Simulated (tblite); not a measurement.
## Geometry relaxation, with input and output: C3H11AsSSi2 (part 4 of 4)

Continued. System: C3H11AsSSi2. Method: GFN2-xTB geometry optimisation, gas phase (tblite 0.8.0). It belongs to a series of runs on one base structure; here: H on Si replaced by vinyl.

Geometry of the input (Å):
```
C  2.9798  -0.8450  0.3912
C  2.3555  -0.3351  -0.6907
Si 1.6487  1.3573  -0.6565
S  0.1510  1.5299  0.8769
Si -1.2788  0.2950  -0.1467
C  -2.9806  0.6197  0.5457
As -0.7589  -1.9439  0.1363
H  3.3902  -1.8403  0.3649
H  3.0671  -0.2676  1.3081
H  2.2720  -0.9360  -1.5798
H  2.7112  2.3252  -0.3908
H  1.0440  1.6651  -1.9689
H  -1.2988  0.6221  -1.5785
H  -3.2293  1.6899  0.4098
H  -3.7231  -0.0013  0.0220
H  -2.9839  0.3734  1.6418
H  -2.1774  -2.3913  -0.3372
H  -1.1975  -1.9110  1.6407
```

**Trajectory as extended XYZ, continued**
```
18
Properties=species:S:1:pos:R:3:forces:R:3 step=93 energy=-574.44116
C     2.8694   -0.9274    0.4570    0.0070  -0.0030   0.0030
C     2.2541   -0.3808   -0.5813   -0.0060  -0.0030  -0.0050
Si    1.7518    1.4311   -0.6843    0.0010   0.0190  -0.0070
S    -0.0382    1.7772    0.4354    0.0040  -0.0120  -0.0020
Si   -1.4138    0.2787   -0.3418    0.0050  -0.0150   0.0100
C    -3.0196    0.6059    0.6211   -0.0220  -0.0020  -0.0110
As   -0.6437   -1.9230   -0.1557   -0.0010   0.0210   0.0160
H     3.1455   -1.9715    0.4821   -0.0110  -0.0040   0.0230
H     3.1388   -0.3444    1.3234    0.0080  -0.0030   0.0010
H     2.0223   -1.0145   -1.4329    0.0090  -0.0030  -0.0240
H     2.7067    2.3118   -0.0300    0.0150  -0.0020  -0.0080
H     1.5039    1.7728   -2.0855   -0.0080   0.0010   0.0190
H    -1.5979    0.6315   -1.7619   -0.0180   0.0220  -0.0110
H    -3.3761    1.6214    0.4834    0.0100   0.0230   0.0110
H    -3.8001   -0.0726    0.2893   -0.0150  -0.0260  -0.0060
H    -2.8694    0.4498    1.6869    0.0070   0.0080  -0.0110
H    -2.0618   -2.4112   -0.0546    0.0050  -0.0110   0.0040
H    -0.5807   -1.8284    1.3377    0.0110  -0.0100  -0.0030
18
Properties=species:S:1:pos:R:3:forces:R:3 step=96 energy=-574.44191
C     2.8677   -0.9313    0.4594   -0.0050   0.0010  -0.0040
C     2.2567   -0.3841   -0.5814    0.0020   0.0070  -0.0020
Si    1.7506    1.4276   -0.6840   -0.0010   0.0100   0.0090
S    -0.0389    1.7700    0.4370   -0.0090  -0.0150   0.0010
Si   -1.4200    0.2782   -0.3462   -0.0020   0.0250   0.0050
C    -3.0255    0.6079    0.6166    0.0020  -0.0010   0.0020
As   -0.6485   -1.9217   -0.1684    0.0230   0.0040   0.0100
H     3.1496   -1.9733    0.4872   -0.0170  -0.0260  -0.0010
H     3.1279   -0.3522    1.3307    0.0080   0.0260   0.0060
H     2.0328   -1.0132   -1.4386    0.0150  -0.0150  -0.0090
H     2.7013    2.3103   -0.0258    0.0170  -0.0040  -0.0150
H     1.5006    1.7693   -2.0848   -0.0050   0.0010   0.0190
H    -1.6078    0.6477   -1.7613   -0.0100   0.0050  -0.0200
H    -3.3799    1.6249    0.4812   -0.0020  -0.0020  -0.0090
H    -3.8065   -0.0739    0.2907   -0.0040   0.0060   0.0030
H    -2.8667    0.4564    1.6815   -0.0130  -0.0080   0.0080
H    -2.0614   -2.4138   -0.0283    0.0010  -0.0060   0.0100
H    -0.5408   -1.8224    1.3227   -0.0010  -0.0070  -0.0120
18
Properties=species:S:1:pos:R:3:forces:R:3 step=98 energy=-574.44217
C     2.8666   -0.9326    0.4608   -0.0050   0.0020   0.0020
C     2.2562   -0.3845   -0.5805    0.0150  -0.0030  -0.0050
Si    1.7512    1.4284   -0.6838    0.0030  -0.0180   0.0140
S    -0.0399    1.7692    0.4356    0.0010   0.0000   0.0090
Si   -1.4217    0.2800   -0.3477   -0.0100   0.0060  -0.0210
C    -3.0269    0.6075    0.6157    0.0060   0.0010   0.0090
As   -0.6486   -1.9204   -0.1712    0.0020  -0.0010  -0.0010
H     3.1465   -1.9761    0.4895   -0.0220   0.0070  -0.0040
H     3.1280   -0.3527    1.3324   -0.0040   0.0070  -0.0160
H     2.0343   -1.0139   -1.4390    0.0110  -0.0010   0.0110
H     2.7035    2.3094   -0.0260    0.0150   0.0000  -0.0110
H     1.5012    1.7707   -2.0838   -0.0050   0.0020   0.0090
H    -1.6141    0.6528   -1.7627   -0.0020  -0.0040  -0.0010
H    -3.3812    1.6247    0.4800   -0.0080  -0.0120  -0.0060
H    -3.8076   -0.0759    0.2916    0.0010   0.0170   0.0030
H    -2.8657    0.4567    1.6804   -0.0180  -0.0050   0.0080
H    -2.0617   -2.4151   -0.0218    0.0250   0.0050   0.0110
H    -0.5290   -1.8218    1.3189   -0.0070  -0.0020  -0.0110
18
Properties=species:S:1:pos:R:3:forces:R:3 step=101 energy=-574.44275
C     2.8656   -0.9332    0.4615   -0.0010  -0.0050   0.0040
C     2.2612   -0.3866   -0.5837    0.0060  -0.0030  -0.0030
Si    1.7501    1.4241   -0.6799    0.0050   0.0030  -0.0050
S    -0.0382    1.7600    0.4451    0.0080   0.0090   0.0100
Si   -1.4247    0.2823   -0.3516   -0.0010  -0.0270   0.0080
C    -3.0288    0.6088    0.6140   -0.0080  -0.0010   0.0060
As   -0.6479   -1.9197   -0.1756   -0.0230   0.0090  -0.0050
H     3.1452   -1.9766    0.4905   -0.0070   0.0050   0.0090
H     3.1204   -0.3509    1.3333   -0.0020  -0.0080  -0.0070
H     2.0475   -1.0162   -1.4437    0.0010   0.0030   0.0040
H     2.7066    2.3082   -0.0318    0.0060  -0.0050  -0.0030
H     1.4909    1.7684   -2.0772   -0.0070   0.0050  -0.0060
H    -1.6176    0.6636   -1.7638    0.0030  -0.0070  -0.0030
H    -3.3830    1.6255    0.4763   -0.0060   0.0010   0.0020
H    -3.8110   -0.0727    0.2905   -0.0030   0.0010  -0.0100
H    -2.8709    0.4575    1.6789   -0.0020   0.0020   0.0070
H    -2.0586   -2.4174   -0.0074    0.0310   0.0090  -0.0030
H    -0.5156   -1.8189    1.3129    0.0010   0.0070  -0.0070
18
Properties=species:S:1:pos:R:3:forces:R:3 step=104 energy=-574.44294
C     2.8651   -0.9346    0.4623   -0.0040   0.0000  -0.0020
C     2.2652   -0.3876   -0.5851   -0.0030   0.0050  -0.0020
Si    1.7502    1.4221   -0.6795   -0.0010   0.0060  -0.0050
S    -0.0354    1.7550    0.4514    0.0000  -0.0050   0.0000
Si   -1.4262    0.2824   -0.3520    0.0010   0.0140   0.0120
C    -3.0313    0.6092    0.6129   -0.0010  -0.0020   0.0000
As   -0.6507   -1.9184   -0.1808    0.0060  -0.0030   0.0020
H     3.1446   -1.9775    0.4934   -0.0020  -0.0090   0.0040
H     3.1162   -0.3520    1.3344    0.0010   0.0000   0.0090
H     2.0544   -1.0159   -1.4464   -0.0010  -0.0060   0.0000
H     2.7074    2.3081   -0.0354    0.0060  -0.0040  -0.0010
H     1.4835    1.7664   -2.0754   -0.0050   0.0040  -0.0070
H    -1.6174    0.6707   -1.7631    0.0050  -0.0120   0.0070
H    -3.3862    1.6256    0.4743   -0.0030  -0.0030   0.0050
H    -3.8124   -0.0729    0.2879   -0.0030   0.0020  -0.0050
H    -2.8741    0.4580    1.6781   -0.0050   0.0020   0.0010
H    -2.0570   -2.4154    0.0048    0.0020  -0.0010  -0.0100
H    -0.5049   -1.8171    1.3065    0.0080   0.0110  -0.0080
18
Properties=species:S:1:pos:R:3:forces:R:3 step=106 energy=-574.44306
C     2.8631   -0.9358    0.4639    0.0000   0.0010   0.0070
C     2.2647   -0.3882   -0.5842   -0.0040   0.0010  -0.0040
Si    1.7509    1.4225   -0.6801   -0.0020  -0.0100  -0.0040
S    -0.0347    1.7551    0.4518    0.0020  -0.0040  -0.0030
Si   -1.4271    0.2844   -0.3525    0.0020   0.0200  -0.0010
C    -3.0323    0.6075    0.6132    0.0000   0.0030  -0.0020
As   -0.6524   -1.9163   -0.1875    0.0190  -0.0040   0.0100
H     3.1403   -1.9797    0.4970   -0.0060   0.0070  -0.0020
H     3.1156   -0.3529    1.3358   -0.0040  -0.0050  -0.0020
H     2.0531   -1.0174   -1.4451   -0.0010   0.0010   0.0050
H     2.7101    2.3062   -0.0359    0.0040  -0.0020  -0.0020
H     1.4829    1.7672   -2.0759   -0.0030   0.0020  -0.0010
H    -1.6187    0.6739   -1.7640    0.0050  -0.0110   0.0170
H    -3.3901    1.6229    0.4740   -0.0030  -0.0010   0.0050
H    -3.8115   -0.0766    0.2874   -0.0010   0.0030   0.0020
H    -2.8745    0.4576    1.6786   -0.0090  -0.0010  -0.0060
H    -2.0562   -2.4116    0.0136   -0.0090  -0.0070  -0.0110
H    -0.4918   -1.8123    1.2983    0.0100   0.0070  -0.0100
18
Properties=species:S:1:pos:R:3:forces:R:3 step=109 energy=-574.44323
C     2.8596   -0.9369    0.4657   -0.0020   0.0030   0.0010
C     2.2636   -0.3895   -0.5840    0.0010  -0.0070   0.0070
Si    1.7508    1.4216   -0.6803    0.0030  -0.0080  -0.0050
S    -0.0346    1.7543    0.4524    0.0100   0.0070   0.0000
Si   -1.4285    0.2873   -0.3533    0.0020  -0.0120   0.0040
C    -3.0339    0.6067    0.6134   -0.0040   0.0060  -0.0010
As   -0.6516   -1.9145   -0.1947    0.0070   0.0120  -0.0060
H     3.1351   -1.9811    0.5003   -0.0050   0.0060  -0.0040
H     3.1121   -0.3540    1.3376   -0.0060   0.0000   0.0000
H     2.0532   -1.0205   -1.4437   -0.0040   0.0060  -0.0010
H     2.7129    2.3026   -0.0356   -0.0060  -0.0040  -0.0050
H     1.4823    1.7679   -2.0759   -0.0010  -0.0010   0.0040
H    -1.6202    0.6753   -1.7641    0.0000   0.0010   0.0020
H    -3.3948    1.6208    0.4750   -0.0010   0.0110  -0.0010
H    -3.8123   -0.0784    0.2879    0.0030  -0.0030   0.0030
H    -2.8760    0.4584    1.6789   -0.0050  -0.0090  -0.0030
H    -2.0537   -2.4102    0.0214    0.0000  -0.0040  -0.0040
H    -0.4728   -1.8035    1.2873    0.0060  -0.0030   0.0070
18
Properties=species:S:1:pos:R:3:forces:R:3 step=111 energy=-574.44331
C     2.8595   -0.9371    0.4658   -0.0020   0.0000  -0.0010
C     2.2653   -0.3899   -0.5849   -0.0030   0.0000   0.0010
Si    1.7507    1.4202   -0.6807   -0.0010   0.0040   0.0000
S    -0.0333    1.7523    0.4545    0.0050   0.0040   0.0000
Si   -1.4290    0.2867   -0.3517   -0.0010  -0.0060   0.0090
C    -3.0355    0.6087    0.6130   -0.0010   0.0010   0.0010
As   -0.6499   -1.9142   -0.1941    0.0000   0.0080  -0.0170
H     3.1356   -1.9808    0.4999    0.0000  -0.0070  -0.0010
H     3.1094   -0.3546    1.3382   -0.0030   0.0060   0.0110
H     2.0576   -1.0199   -1.4456   -0.0060  -0.0010  -0.0060
H     2.7122    2.3025   -0.0370   -0.0050  -0.0050  -0.0050
H     1.4793    1.7672   -2.0753   -0.0010  -0.0010  -0.0010
H    -1.6200    0.6746   -1.7623    0.0000   0.0030  -0.0040
H    -3.3952    1.6235    0.4750    0.0030   0.0060  -0.0020
H    -3.8146   -0.0755    0.2873    0.0030  -0.0020  -0.0030
H    -2.8790    0.4590    1.6784   -0.0030  -0.0050   0.0020
H    -2.0518   -2.4129    0.0208    0.0090   0.0010  -0.0010
H    -0.4700   -1.8034    1.2870    0.0030  -0.0040   0.0170
18
Properties=species:S:1:pos:R:3:forces:R:3 step=114 energy=-574.44340
C     2.8592   -0.9370    0.4660   -0.0040  -0.0010  -0.0010
C     2.2665   -0.3898   -0.5855   -0.0030   0.0000  -0.0020
Si    1.7511    1.4199   -0.6823   -0.0060   0.0020   0.0010
S    -0.0308    1.7515    0.4560   -0.0060   0.0000   0.0000
Si   -1.4291    0.2861   -0.3481    0.0000   0.0090  -0.0030
C    -3.0371    0.6107    0.6134    0.0030  -0.0030   0.0030
As   -0.6464   -1.9125   -0.1931    0.0050  -0.0010   0.0000
H     3.1345   -1.9812    0.4996    0.0020  -0.0010   0.0030
H     3.1079   -0.3547    1.3393   -0.0060  -0.0020   0.0000
H     2.0598   -1.0192   -1.4471   -0.0030  -0.0030   0.0000
H     2.7135    2.3017   -0.0402    0.0020   0.0030  -0.0010
H     1.4760    1.7682   -2.0756    0.0010  -0.0030  -0.0040
H    -1.6200    0.6716   -1.7600    0.0020   0.0040   0.0040
H    -3.3943    1.6265    0.4752    0.0040  -0.0050   0.0030
H    -3.8163   -0.0723    0.2855    0.0010   0.0020  -0.0090
H    -2.8839    0.4582    1.6789   -0.0010   0.0040   0.0030
H    -2.0471   -2.4164    0.0164    0.0040   0.0020  -0.0010
H    -0.4722   -1.8050    1.2898    0.0030  -0.0060   0.0050
```

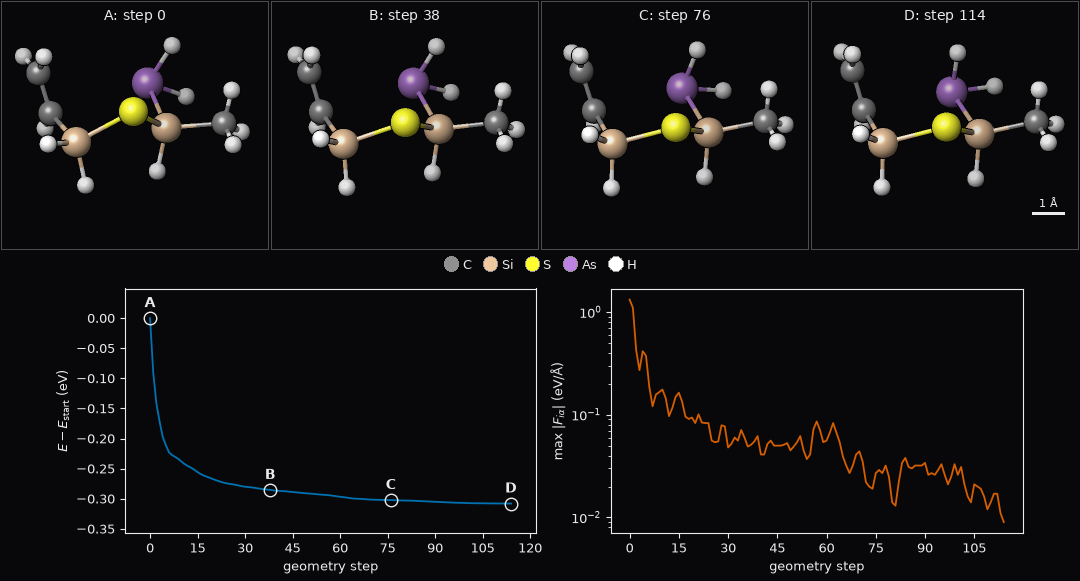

Fig. 1: Frames of the relaxation (ball-and-stick view, seen at a tilt) above the curves, on which the letters mark them (steps are counted from 0).

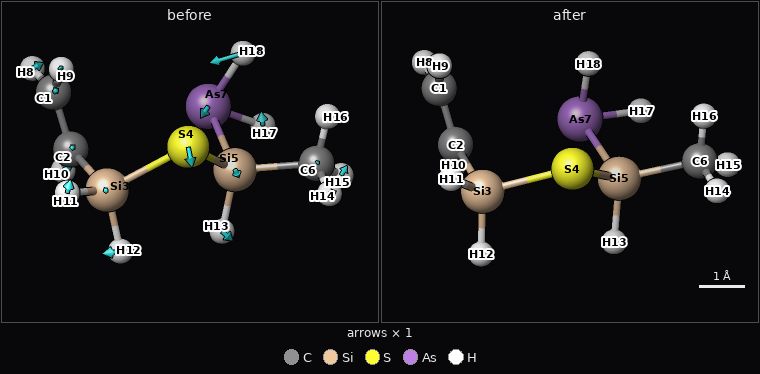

Fig. 2: Before (left) and after (right) the relaxation, at one scale (ball-and-stick view, seen at a tilt). The teal arrows give the displacements, at true length. The energy falls by 0.308 eV in 114 geometry steps. The largest force component goes from 1.3 to 0.009 eV/Å. The largest move after the best rigid fit is that of H18, 0.81 Å. Largest moves by element: H 0.81 Å, S 0.50 Å, As 0.36 Å, Si 0.25 Å, C 0.17 Å. Among the contacts that change: As7–H18 1.567 → 1.497 Å, As7–H17 1.561 → 1.503 Å, C2–Si3 1.834 → 1.884 Å, C6–H16 1.123 → 1.087 Å. Among the angles that change: Si3–S4–Si5 94.5° → 103.5°, S4–Si3–H11 108.9° → 102.8°, S4–Si5–C6 109.3° → 104.0°. (Atoms are counted from 1 in the order of the input.)

**Summary**

```csv
quantity,value
outcome,converged
total energy,−574.4434 eV
wall time,1.2 s
peak memory,0.18 GiB
```

Hardware: one thread of Arm Neoverse V1. The host was shared with other jobs.
